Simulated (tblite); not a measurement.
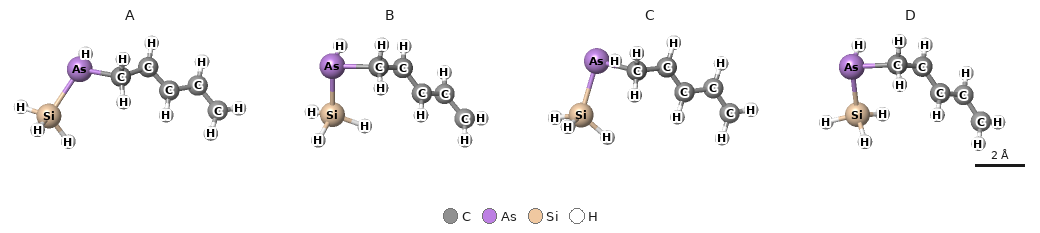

4 geometries from one relaxation of C5H11AsSi, in shuffled order. A ball-and-stick model, seen at a tilt.

Level of theory: GFN2-xTB geometry optimisation, gas phase in tblite. 

Q: Put them in the order of the run, from the start to the converged end.

A: A, C, B, D. They are steps 0, 112, 175, 221, at +23.4 kcal/mol, +1.85 kcal/mol, +0.47 kcal/mol relative to the last. The energy falls by 23.4 kcal/mol in 221 geometry steps. The atom that moves furthest after the best rigid fit is an H atom (2.16 Å). By element the largest moves are H 2.16 Å, Si 1.25 Å, C 0.83 Å, As 0.62 Å. Among the contacts that change: As–C 1.955 → 2.011 Å, As–H 1.553 → 1.508 Å, C–H 1.123 → 1.095 Å, C–C 1.470 → 1.442 Å. Among the angles between lasting bonds that change: C–As–H 111.7° → 94.8°, C–As–Si 113.6° → 98.2°, Si–As–H 107.8° → 93.0°.

Timing: the GFN2-xTB geometry optimisation behind this (18 atoms in its input) took 3.1 s on one thread of Arm Neoverse N1, with a peak memory of 0.18 GiB. The host was shared with other jobs, which can slow a run.
